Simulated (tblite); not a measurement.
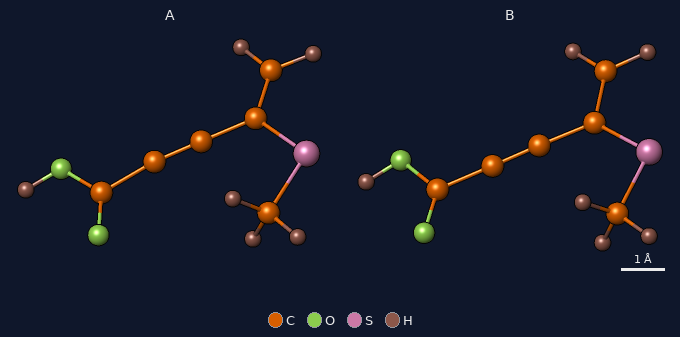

Two geometries of C$_{6}$H$_{6}$O$_{2}$S (charge +1, multiplicity 2), drawn at one scale. One is the start of a relaxation, the other its converged end. A ball-and-stick model, seen at a tilt.

These are results of GFN2-xTB geometry optimisation, gas phase in tblite, not measurements. 

**Which of the two is the end point?**

Structure A is the relaxed one. Over 52 geometry steps the energy falls by 0.301 eV. An O atom moves most after the best rigid fit: 0.38 Å. By element the largest moves are O 0.38 Å, H 0.29 Å, C 0.23 Å, S 0.07 Å. Among the contacts that change: C–C 1.442 → 1.354 Å, C–O 1.352 → 1.312 Å, C–C 1.419 → 1.457 Å, C–S 1.736 → 1.759 Å. Among the angles between lasting bonds that change: C–O–H 103.9° → 112.3°, C–C–C 178.7° → 171.5°, C–C–S 124.0° → 118.1°.

Time and hardware: the GFN2-xTB geometry optimisation behind this (15 atoms in its input) took 0.41 s on one thread of Arm Neoverse V1, with a peak memory of 0.17 GiB. The host was shared, so the time is rough.
